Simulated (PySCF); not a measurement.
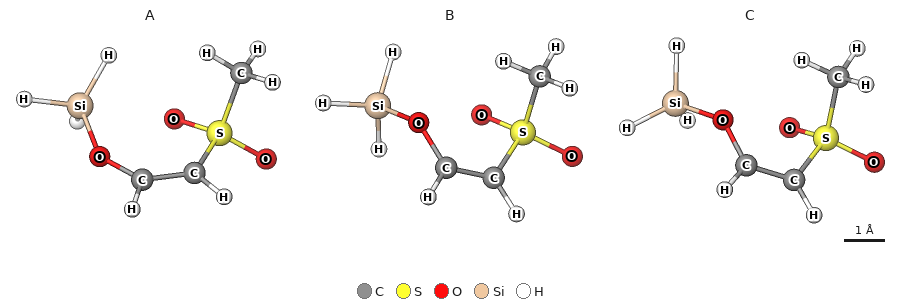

3 geometries from one relaxation of C3H8O3SSi, in shuffled order. A ball-and-stick model, seen at a tilt.

The start comes from GFN2-xTB. Its atoms were then displaced at random by about 0.01 Å.

All numbers below come from PBE0-D3(BJ)/def2-SVP geometry optimisation, gas phase (PySCF). 

Q: Put them in the order of the run, from the start to the converged end.

A: C, B, A. They are steps 0, 12, 38, at +12.6 kcal/mol, +1.34 kcal/mol relative to the last. An O atom moves most after the best rigid fit: 1.11 Å. By element the largest moves are O 1.11 Å, H 0.84 Å, C 0.38 Å, S 0.22 Å, Si 0.19 Å. Some distances before and after: O–Si 3.221 → 2.563 Å, O–Si 1.644 → 1.711 Å, H–Si 1.436 → 1.494 Å, C–S 1.797 → 1.742 Å. Bond angles that change, for instance: O–Si–H 96.9° → 111.8°, O–Si–H 107.3° → 98.9°, C–C–O 123.4° → 131.3°. Among other motions, groups turn about O–Si by about 135°, C–O by about 110°, C–S by about 35°. After 38 geometry steps the energy has fallen by 12.6 kcal/mol.

The PBE0-D3(BJ)/def2-SVP geometry optimisation behind this (16 atoms in its input) took 7.2 min of wall time on one thread of Arm Neoverse V2, with a peak memory of 0.66 GiB. The host was shared with other jobs, which can slow a run.
